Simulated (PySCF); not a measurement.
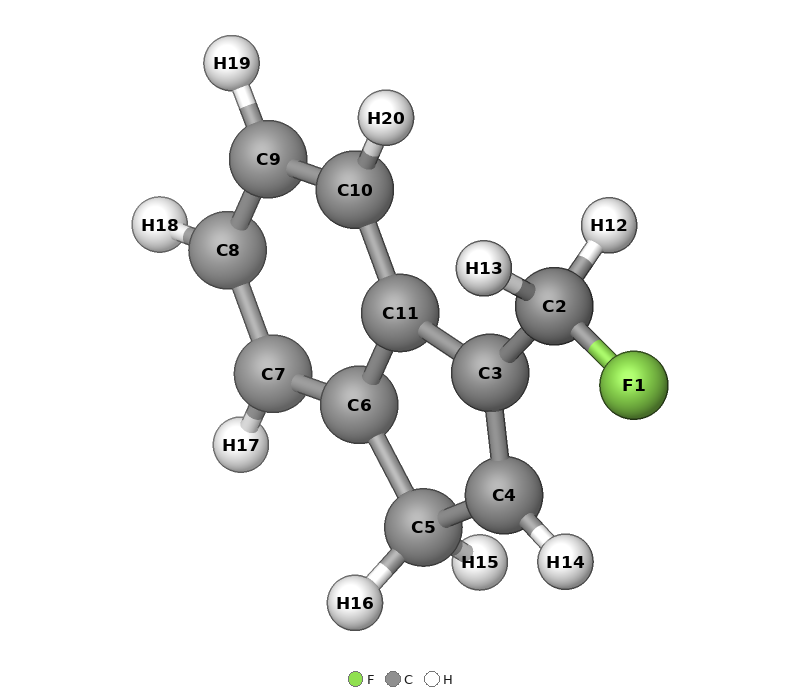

Computed geometry: PBE0-D3(BJ)/def2-SVP optimisation. No frequency run is at hand to confirm it as a minimum. Properties computed with B3LYP/pcJ-1 indirect spin-spin coupling, non-relativistic, gas phase (PySCF 2.14.0). Isotopes: 13C, 19F, 1H.

Give the spin–spin coupling constants of these pairs, with the number of bonds between them: F1/C2, F1/H12, F1/H13, F1/C3, F1/C4, F1/C11.

```
   pair  bonds apart  J (Hz)
 F1, C2            1  −236.1
F1, H12            2    53.9
F1, H13            2    53.9
 F1, C3            2    16.2
 F1, C4            3     9.7
F1, C11            3     5.4
```

Density functionals are unreliable for couplings to fluorine, so those rows may be far off.

Timing: the B3LYP/pcJ-1 indirect spin-spin coupling run behind this (20 atoms in its input) took 3.4 min on one thread of Arm Neoverse V2, with a peak memory of 2.2 GiB. The host was shared with other jobs.
